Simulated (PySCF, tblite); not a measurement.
**C₃H₁₃Ge₂OP: geometry, infrared bands and NMR shifts**

Aim: predict the infrared bands and NMR shifts of C₃H₁₃Ge₂OP (`C[CH2][Ge@@H]([O]C)[PH][GeH3]`).

Programs: tblite 0.8.0 and PySCF 2.14.0, with density-fitted response routines of our own. Each step states its level of theory. These are calculated values for one molecule in the gas phase, unless marked as measured. Atoms count from 0, in the outputs and in this text.

## 1. Starting geometry

20 atoms, charge 0, multiplicity 1; geometry from: force field or distance geometry start.

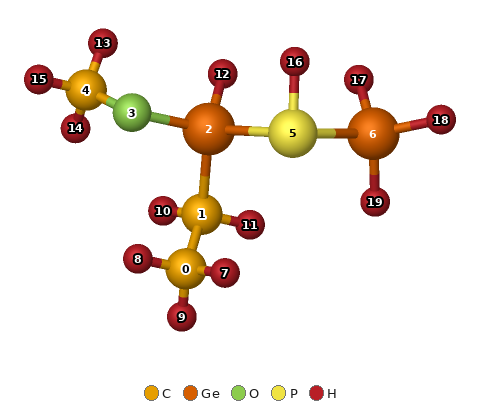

The starting geometry (carbon amber, germanium orange, oxygen green, phosphorus yellow, hydrogen red), atoms numbered.

## 2. Optimising the geometry with GFN2-xTB

The job: settings as JSON, then the geometry in Å.

```
{"job": {"kind": "relax", "xc": "GFN2-xTB", "basis": "xTB"}, "charge": 0, "multiplicity": 1}
C     -2.064600    -0.652900    -0.898200
C     -0.712800    -0.066400    -1.246400
Ge     0.272300     0.391900     0.393700
O     -0.708100     1.561000     1.362700
C     -0.573500     2.823000     0.799400
P      0.636700    -1.491100     1.621500
Ge     2.172300    -2.333200     0.149200
H     -1.952400    -1.569400    -0.288000
H     -2.668100     0.088000    -0.326800
H     -2.617300    -0.903400    -1.829600
H     -0.836100     0.838600    -1.859600
H     -0.121500    -0.818900    -1.808500
H      1.621600     1.028200     0.017200
H      0.490500     3.165400     0.811100
H     -0.974000     2.847400    -0.244500
H     -1.170400     3.548700     1.398500
H      1.644800    -0.857900     2.469800
H      3.182200    -1.235200    -0.239500
H      2.928000    -3.510500     0.824400
H      1.445400    -2.842600    -1.109400
```

Launch:

```console
OMP_NUM_THREADS=1 python probes_run.py task.json out
```

This one command runs all jobs of the session in turn.

The program printed:

```text
step      E/eV     max force
  0    -639.26376    1.393
  1    -639.38186    0.921
  2    -639.46506    0.504
  3    -639.49391    0.535
  4    -639.53991    0.360
  5    -639.55447    0.271
  6    -639.56513    0.219
  7    -639.57112    0.252
  8    -639.57799    0.234
  9    -639.58359    0.212
 10    -639.58787    0.152
 11    -639.59101    0.151
 12    -639.59413    0.177
 13    -639.59738    0.166
 14    -639.60070    0.156
 15    -639.60400    0.153
 16    -639.60728    0.164
 17    -639.61067    0.154
 18    -639.61405    0.164
 19    -639.61711    0.164
 20    -639.61990    0.149
 21    -639.62258    0.145
 22    -639.62542    0.175
 23    -639.62886    0.174
 24    -639.63285    0.147
 25    -639.63645    0.138
 26    -639.63899    0.112
 27    -639.64097    0.139
 28    -639.64297    0.132
 29    -639.64500    0.116
 30    -639.64703    0.111
 31    -639.64914    0.132
 32    -639.65156    0.187
 33    -639.65421    0.179
 34    -639.65651    0.103
 35    -639.65796    0.070
 36    -639.65889    0.080
 37    -639.65988    0.085
 38    -639.66117    0.125
 39    -639.66256    0.144
 40    -639.66388    0.102
 41    -639.66497    0.076
 42    -639.66604    0.082
 43    -639.66681    0.110
 44    -639.66779    0.098
 45    -639.66846    0.054
 46    -639.66899    0.046
 47    -639.66948    0.054
 48    -639.67012    0.074
 49    -639.67091    0.082
 50    -639.67168    0.061
 51    -639.67230    0.053
 52    -639.67283    0.057
 53    -639.67341    0.057
 54    -639.67403    0.061
 55    -639.67459    0.048
 56    -639.67509    0.049
 57    -639.67566    0.051
 58    -639.67629    0.063
 59    -639.67681    0.048
 60    -639.67711    0.032
 61    -639.67728    0.030
 62    -639.67745    0.033
 63    -639.67767    0.048
 64    -639.67793    0.048
 65    -639.67816    0.038
 66    -639.67836    0.044
 67    -639.67857    0.045
 68    -639.67884    0.044
 69    -639.67916    0.045
 70    -639.67948    0.033
 71    -639.67974    0.040
 72    -639.67999    0.043
 73    -639.68029    0.051
 74    -639.68063    0.053
 75    -639.68095    0.040
 76    -639.68118    0.037
 77    -639.68137    0.031
 78    -639.68157    0.031
 79    -639.68180    0.039
 80    -639.68201    0.034
 81    -639.68216    0.031
 82    -639.68230    0.033
 83    -639.68251    0.043
 84    -639.68285    0.061
 85    -639.68330    0.061
 86    -639.68373    0.045
 87    -639.68407    0.041
 88    -639.68436    0.046
 89    -639.68464    0.055
 90    -639.68489    0.042
 91    -639.68505    0.027
 92    -639.68517    0.034
 93    -639.68532    0.041
 94    -639.68568    0.047
 95    -639.68599    0.049
 96    -639.68636    0.040
 97    -639.68661    0.034
 98    -639.68682    0.039
 99    -639.68704    0.043
100    -639.68734    0.043
101    -639.68767    0.032
102    -639.68798    0.040
103    -639.68827    0.039
104    -639.68858    0.039
105    -639.68887    0.035
106    -639.68911    0.029
107    -639.68928    0.023
108    -639.68942    0.032
109    -639.68952    0.028
110    -639.68967    0.029
111    -639.68982    0.031
112    -639.68999    0.032
113    -639.69017    0.032
114    -639.69032    0.025
115    -639.69043    0.019
116    -639.69052    0.025
117    -639.69062    0.034
118    -639.69075    0.033
119    -639.69089    0.028
120    -639.69105    0.027
121    -639.69125    0.041
122    -639.69151    0.051
123    -639.69178    0.038
124    -639.69197    0.031
125    -639.69209    0.023
126    -639.69223    0.039
127    -639.69241    0.045
128    -639.69258    0.033
129    -639.69270    0.026
130    -639.69277    0.023
131    -639.69284    0.021
132    -639.69293    0.024
133    -639.69302    0.023
134    -639.69310    0.021
135    -639.69316    0.024
136    -639.69323    0.027
137    -639.69330    0.025
138    -639.69336    0.020
139    -639.69340    0.014
140    -639.69344    0.016
141    -639.69348    0.018
142    -639.69354    0.021
143    -639.69359    0.018
144    -639.69364    0.015
145    -639.69367    0.016
146    -639.69370    0.014
147    -639.69372    0.016
148    -639.69375    0.015
149    -639.69378    0.012
150    -639.69381    0.016
151    -639.69384    0.016
152    -639.69387    0.017
153    -639.69391    0.020
154    -639.69396    0.018
155    -639.69400    0.017
156    -639.69404    0.020
157    -639.69410    0.020
158    -639.69419    0.025
159    -639.69428    0.033
160    -639.69437    0.030
161    -639.69443    0.018
162    -639.69447    0.014
163    -639.69451    0.017
164    -639.69454    0.020
165    -639.69456    0.015
166    -639.69458    0.010
```

Step by step: (not every step is listed)

```
step  energy from step 0 (eV)  largest force (eV/Å)
   0                   0.0000                1.3929
   1                  -0.1181                0.9206
   2                  -0.2013                0.5039
   3                  -0.2301                0.5351
   4                  -0.2761                0.3595
   5                  -0.2907                0.2712
   6                  -0.3014                0.2192
   7                  -0.3074                0.2516
   8                  -0.3142                0.2342
  23                  -0.3651                0.1736
  38                  -0.3974                0.1249
  53                  -0.4096                0.0572
  68                  -0.4151                0.0440
  83                  -0.4187                0.0432
  98                  -0.4231                0.0395
 113                  -0.4264                0.0321
 128                  -0.4288                0.0330
 143                  -0.4298                0.0178
 158                  -0.4304                0.0253
 161                  -0.4307                0.0182
 162                  -0.4307                0.0145
 163                  -0.4307                0.0173
 164                  -0.4308                0.0195
 165                  -0.4308                0.0150
 166                  -0.4308                0.0095
```

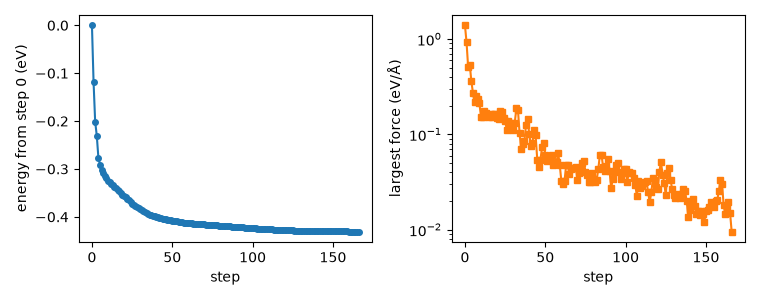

Energy and largest force along the relaxation.

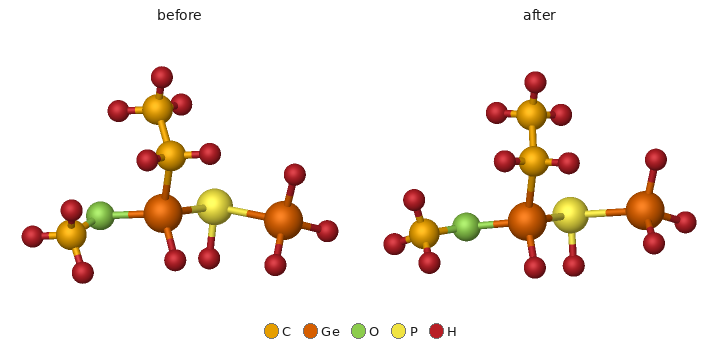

The geometry before (left) and after (right).

Distances of close pairs at the start and the end, largest changes first:

```
   bond  before (Å)  after (Å)  change (Å)
 P5–H16       1.462      1.390      -0.072
Ge6–H18       1.553      1.503      -0.051
 C1–Ge2       1.967      2.008      +0.041
Ge6–H19       1.540      1.501      -0.039
Ge6–H17       1.542      1.505      -0.036
 Ge2–P5       2.277      2.310      +0.032
 Ge2–O3       1.807      1.781      -0.026
 C4–H14       1.118      1.093      -0.026
```

The end geometry stands in the next job.

## 3. Infrared spectrum with GFN2-xTB

The job: settings as JSON, then the geometry in Å.

```
{"job": {"kind": "ir", "xc": "GFN2-xTB", "basis": "xTB"}, "charge": 0, "multiplicity": 1}
C     -1.775653    -0.806659    -0.990260
C     -0.578547     0.057524    -1.353696
Ge     0.483958     0.529469     0.283472
O     -0.404565     1.680439     1.312044
C     -0.770642     2.985378     0.932561
P      0.700251    -1.242956     1.748462
Ge     1.885126    -2.519059     0.254142
H     -1.446554    -1.728802    -0.508061
H     -2.427610    -0.278834    -0.295454
H     -2.353779    -1.070479    -1.874769
H     -0.908556     0.974287    -1.844823
H      0.070002    -0.471260    -2.053045
H      1.765238     1.293434    -0.152607
H      0.067727     3.526441     0.486202
H     -1.597302     2.971785     0.217962
H     -1.091214     3.508440     1.834931
H      1.851883    -0.726509     2.329889
H      2.929924    -1.839381    -0.589559
H      2.609734    -3.615516     0.983010
H      0.985430    -3.217064    -0.723435
```

The program printed:

```text
mode    cm-1     km/mol
  1      30.2      0.21
  2      52.5      0.24
  3      57.9      0.25
  4      72.3      0.59
  5      90.1      2.29
  6      94.0      0.06
  7     100.5      1.66
  8     102.7      1.27
  9     146.4      6.98
 10     216.7      2.54
 11     244.4      4.15
 12     271.1     19.37
 13     346.4      0.78
 14     370.9     13.63
 15     406.1     41.37
 16     458.4     58.25
 17     464.7    125.99
 18     510.3     13.61
 19     582.2    295.61
 20     656.0     79.48
 21     685.5     47.71
 22     715.8     85.47
 23     723.2     75.18
 24     782.5    649.27
 25     866.1    112.43
 26     871.0    100.47
 27     948.3     14.80
 28     996.9      9.19
 29    1054.5    172.11
 30    1066.5      5.04
 31    1134.1      2.86
 32    1140.1      8.97
 33    1222.1      5.96
 34    1235.8      3.10
 35    1413.0      4.65
 36    1414.6      2.98
 37    1457.9      1.74
 38    1484.6      4.85
 39    1489.7      2.08
 40    1491.6      1.20
 41    1496.1      2.48
 42    1620.2    532.64
 43    1904.7    153.01
 44    1994.2    434.20
 45    2018.3    417.20
 46    2258.5    101.88
 47    2928.1     46.83
 48    2941.0     32.66
 49    2955.3     41.40
 50    2968.7     22.18
 51    2974.5     41.67
 52    2982.3     63.09
 53    3008.3     45.55
 54    3015.0     21.42
```

Which atoms move in the most intense modes:

```
cm⁻¹  km/mol                                   atoms
 465   126.0                       O3 59 %, Ge2 20 %
 582   295.6                                H12 73 %
 782   649.3  H19 33 %, H18 29 %, H17 24 %, H16 10 %
1054   172.1                        O3 49 %, C4 46 %
1620   532.6                                H12 98 %
1905   153.0            H17 51 %, H18 27 %, H19 21 %
1994   434.2            H17 46 %, H18 40 %, H19 13 %
2018   417.2                      H19 65 %, H18 32 %
```

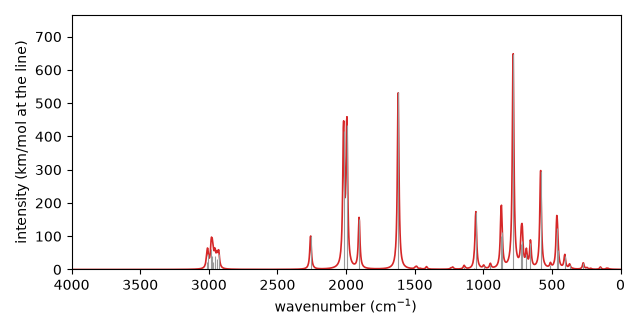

The infrared spectrum from these modes, unscaled. Lines are broadened to a width of 14 cm⁻¹ (Lorentzian).

## 4. Nuclear shieldings: PBE0/pcSseg-1

Same as in step 3 but for these lines:

```diff
@@ -1,2 +1,2 @@
-{"job": {"kind": "ir", "xc": "GFN2-xTB", "basis": "xTB"}, "charge": 0, "multiplicity": 1}
+{"job": {"kind": "nmr", "xc": "PBE0", "basis": "pcSseg-1"}, "charge": 0, "multiplicity": 1}
 C     -1.775653    -0.806659    -0.990260
```

Method: GIAO PBE0/pcSseg-1 NMR shielding, non-relativistic, gas phase.

The program printed:

```text
coarse grid: 74104 points
cycle   1  E = -4691.1954948654  dE = -9.028e-01  |g| = 1.401e+00  |ddm| = 4.062e+00
cycle   2  E = -4690.8884005810  dE =  3.071e-01  |g| = 1.838e+00  |ddm| = 2.142e+00
cycle   3  E = -4691.3571252101  dE = -4.687e-01  |g| = 3.766e-01  |ddm| = 1.710e+00
cycle   4  E = -4691.3819362621  dE = -2.481e-02  |g| = 9.604e-02  |ddm| = 3.156e-01
cycle   5  E = -4691.3831102572  dE = -1.174e-03  |g| = 2.000e-02  |ddm| = 8.261e-02
cycle   6  E = -4691.3832050847  dE = -9.483e-05  |g| = 5.795e-03  |ddm| = 2.563e-02
cycle   7  E = -4691.3832124469  dE = -7.362e-06  |g| = 1.107e-03  |ddm| = 5.638e-03
final grid: 152672 points
cycle   8  E = -4691.3832478671  dE = -1.020e-07  |g| = 1.338e-03  |ddm| = 3.292e-03
cycle   9  E = -4691.3832477204  dE =  1.467e-07  |g| = 1.716e-03  |ddm| = 2.256e-03
cycle  10  E = -4691.3832481290  dE = -4.086e-07  |g| = 7.413e-05  |ddm| = 1.226e-03
cycle  11  E = -4691.3832481303  dE = -1.295e-09  |g| = 1.950e-05  |ddm| = 9.984e-05
cycle  12  E = -4691.3832481304  dE = -6.003e-11  |g| = 6.645e-06  |ddm| = 2.114e-05
converged SCF energy = -4691.3832481304

GIAO shielding tensors (ppm)
atom      isotropic    diamagn.    paramagn.     s11        s22        s33       span
  0 C      176.441     248.492     -72.051    168.596    174.813    185.912     17.316
  1 C      172.358     253.520     -81.162    163.037    169.568    184.468     21.432
  2 Ge    1244.171    2759.343   -1515.173   1094.050   1242.166   1396.296    302.246
  3 O      324.245     403.936     -79.691    301.183    324.762    346.791     45.608
  4 C      129.466     242.364    -112.898    100.713    101.833    185.853     85.140
  5 P      650.283     968.032    -317.749    578.372    644.740    727.736    149.363
  6 Ge    1606.382    2757.060   -1150.678   1529.244   1581.131   1708.771    179.527
  7 H       30.764      31.827      -1.063     24.504     32.775     35.013     10.509
  8 H       30.410      31.285      -0.875     25.362     29.384     36.484     11.123
  9 H       30.361      28.847       1.514     25.113     26.863     39.108     13.995
 10 H       30.245      32.716      -2.471     25.446     28.249     37.040     11.594
 11 H       30.878      33.331      -2.453     26.960     28.900     36.773      9.813
 12 H       25.650      31.093      -5.443     19.444     21.266     36.241     16.797
 13 H       28.218      29.188      -0.970     23.952     25.025     35.677     11.725
 14 H       27.973      30.018      -2.044     22.714     25.821     35.385     12.671
 15 H       27.602      27.715      -0.113     22.763     24.649     35.394     12.631
 16 H       30.846      30.315       0.532     24.163     27.599     40.778     16.615
 17 H       27.932      29.791      -1.860     20.482     23.796     39.516     19.034
 18 H       27.996      28.539      -0.543     20.746     21.989     41.254     20.509
 19 H       28.298      29.997      -1.699     20.875     24.289     39.730     18.855
```

It took 2.2 min on 1 thread of Arm Neoverse N1, shared host; peak memory 1.2 GiB.

Shifts follow as δ = σ(reference) − σ, with reference shieldings (ppm) from runs at the same level and on the same kind of geometry: ¹H TMS 31.72, ¹³C TMS 186.9, ¹⁷O H2O 336.1, ³¹P H3PO4 318.4, ⁷³Ge GeMe4 1331. The references are single molecules in the gas phase, so shifts against H2O, NH3, PH3, H3PO4 or CFCl3 are not on the usual liquid scales and can be off by tens of ppm. Atoms listed in one row are averaged.

```
        atoms                                environment  σ (ppm)  δ (ppm)
           C4                  methyl carbon bonded to O    129.5     57.5
           C1                       sp3 CH2 bonded to Ge    172.4     14.6
           C0                              methyl carbon    176.4     10.5
          H12  hydrogen on a germanium bonded to C, O, P    25.65     6.07
H13, H14, H15    hydrogen on a methyl carbon bonded to O    27.93     3.79
H17, H18, H19        hydrogen on a germanium bonded to P    28.08     3.64
          H10        hydrogen on an sp3 CH2 bonded to Ge    30.24     1.47
   H7, H8, H9                hydrogen on a methyl carbon    30.51     1.21
          H16    hydrogen on a phosphorus bonded to 2 Ge    30.85     0.87
          H11        hydrogen on an sp3 CH2 bonded to Ge    30.88     0.84
          Ge2             germanium bonded to C, O, P, H     1244       87
          Ge6                 germanium bonded to P, 3 H     1606     -275
           O3                     oxygen bonded to C, Ge    324.2     11.8
           P5               phosphorus bonded to 2 Ge, H    650.3   -331.9
```

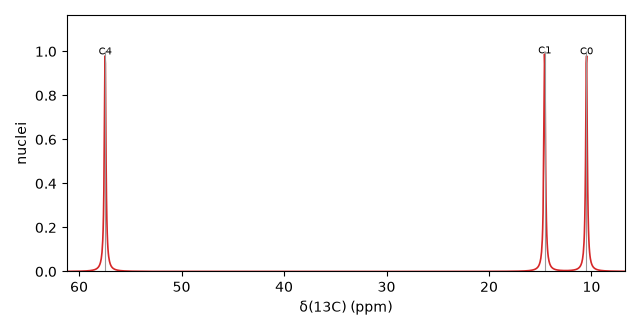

¹³C lines at the computed shifts, without couplings. Lines are broadened to a width of 0.19 ppm (Lorentzian).

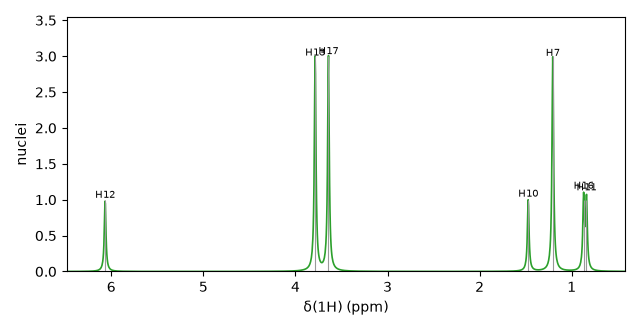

¹H lines at the computed shifts, without couplings. Lines are broadened to a width of 0.02 ppm (Lorentzian).

Charges from the same density, by scheme (e):

```
atoms  Mulliken    IAO  Hirshfeld  ESP fit
   C0     -0.28  -0.41      -0.12    -0.24
   C1     -0.52  -0.50      -0.15    -0.01
  Ge2      0.59   0.81       0.37     0.30
   O3     -0.73  -0.62      -0.26    -0.30
   C4     -0.01  -0.20      -0.05    -0.20
   P5     -0.08  -0.15      -0.03    -0.29
  Ge6     -0.05   0.29       0.23     0.27
```

Mulliken charges:

C0 -0.28; C1 -0.52; Ge2 0.59; O3 -0.73; C4 -0.01; P5 -0.08; Ge6 -0.05; H7 0.13; H8 0.13; H9 0.12; H10 0.14; H11 0.14; H12 -0.01; H13 0.09; H14 0.09; H15 0.12; H16 0.09; H17 0.01; H18 0.02; H19 0.01

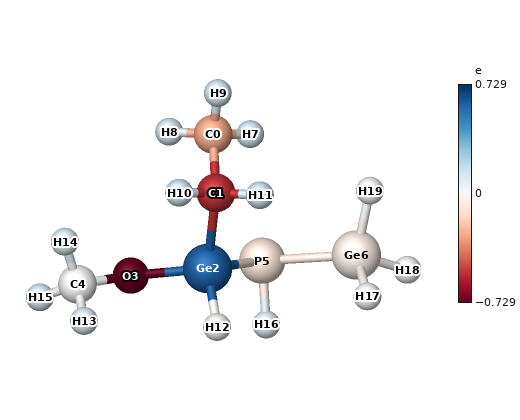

Mulliken charges, as colours on the atoms.

Mayer bond orders: C0–C1 1.03, C1–Ge2 0.93, Ge2–O3 0.81, O3–C4 0.92, Ge2–P5 1.00, P5–Ge6 0.98.

The fields below are evaluated on a grid from the run's orbitals.

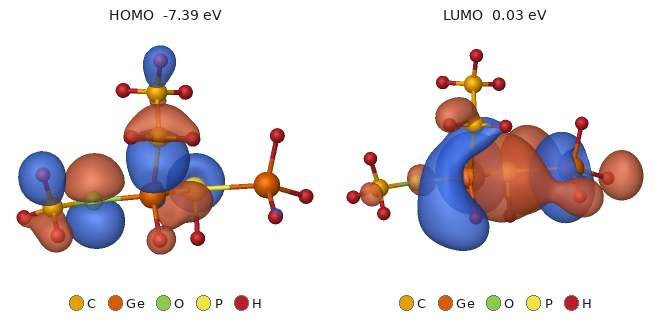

PBE0/pcSseg-1 orbitals near the gap, drawn at the value that encloses 70 % of each; the two colours are the two signs.

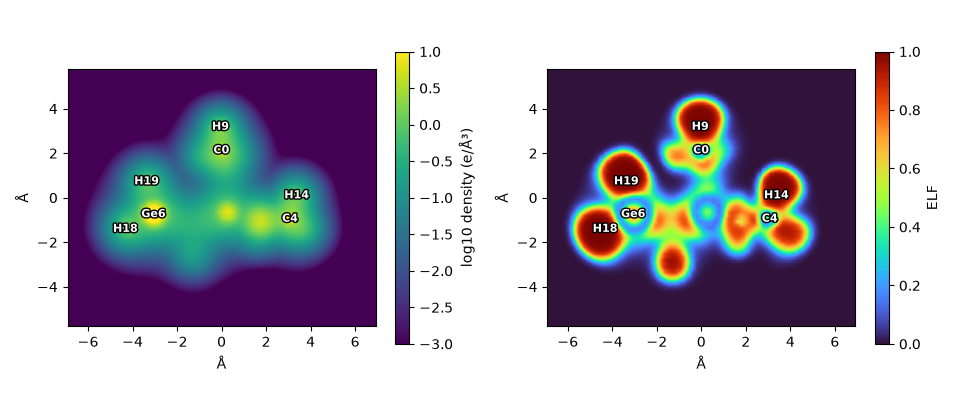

Density (left) and ELF (right) in a plane through or near 7 of the atoms.

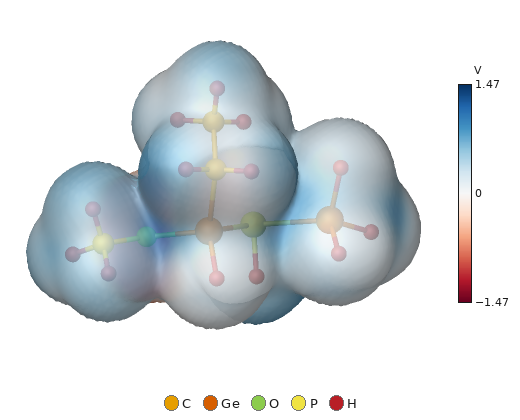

Electrostatic potential on the surface of density 0.002 e/bohr³; red is low, blue high. It runs from -1.47 V near O3 to 0.88 V near H16.

## 5. Summary of results

| quantity | value |
| --- | --- |
| strongest single infrared mode (GFN2-xTB) | 782 cm⁻¹, 649 km/mol |
| zero-point energy (GFN2-xTB) | 89.4 kcal/mol |
| ¹³C shifts against TMS (PBE0/pcSseg-1) | 57.5, 14.6, 10.5 ppm |
| ¹H shifts against TMS (PBE0/pcSseg-1, means over atoms taken as alike) | 6.07, 3.79, 3.64, 1.47, 1.21, 0.87, 0.84 ppm |
| ⁷³Ge shifts against GeMe4 (PBE0/pcSseg-1) | 87, -275 ppm |
| ¹⁷O shifts against H2O (PBE0/pcSseg-1) | 11.8 ppm |
| ³¹P shifts against H3PO4 (PBE0/pcSseg-1) | -331.9 ppm |
| surface potential, least and greatest | -1.47 V and 0.88 V |

What this shows: The optimisation took 166 steps and gained 0.431 eV; among the close pairs (by a distance rule), P5–H16 changed most, from 1.462 to 1.390 Å. No mode is imaginary among the 54: a minimum at this level. The strongest single mode, at 782 cm⁻¹, is spread over several atoms, H19, H18, H17, H16 among them. GFN2-xTB is a fitted tight-binding method: band positions and strengths are rough. Its intensities can rank the bands wrongly. C4 (methyl carbon bonded to O) lies farthest downfield among carbon, at 57.5 ppm; deshielded by the electronegative neighbour. At PBE0/pcSseg-1: The largest span, 302 ppm, is at Ge2, where the paramagnetic term is -1515 ppm. Spin-orbit coupling is left out, which matters for shieldings and couplings at and beside the heavy atoms.
